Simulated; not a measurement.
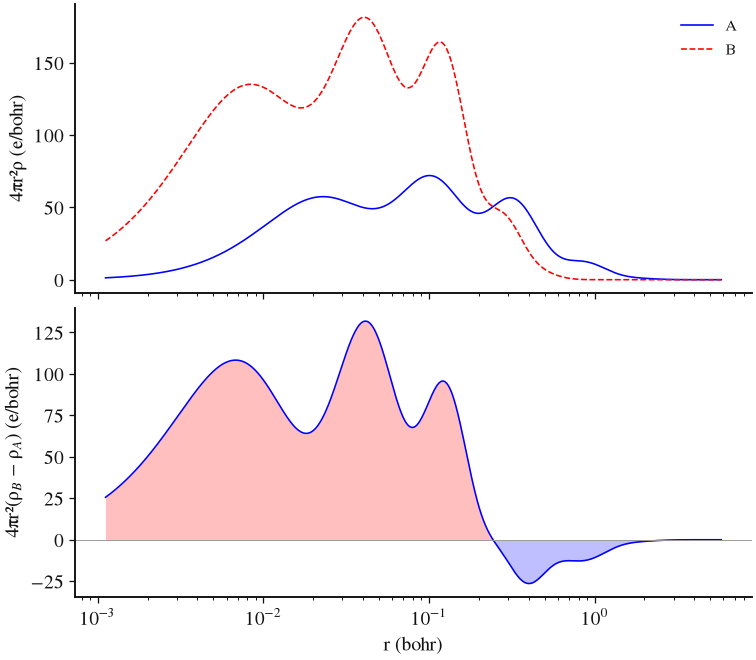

Two nuclei with the same 37 electrons, [Kr] 5s1 (high spin), were computed: Np⁵⁶⁺; Rh⁸⁺. All numbers are computed, not measured: scalar-relativistic Kohn-Sham, r2SCAN, spin-polarised, spherical densities, finite nucleus (the in-house radial solver).

The plot shows both radial densities and the radial density of run B less that of run A; on the logarithmic r axis, areas aren't charges.

**Which run is A and which is B? Where does the charge move?**

A is Rh⁸⁺; B is Np⁵⁶⁺. B holds 16 electrons more than A where the difference is positive (most at r = 0.041 bohr) and 16 electrons fewer where it is negative (most at r = 0.40 bohr), with no net change. The larger nuclear charge draws every shell in.

Cost: of two timed runs behind this, the shorter took 0.28 s of wall time and the longer 0.32 s, on one thread (processor not recorded).
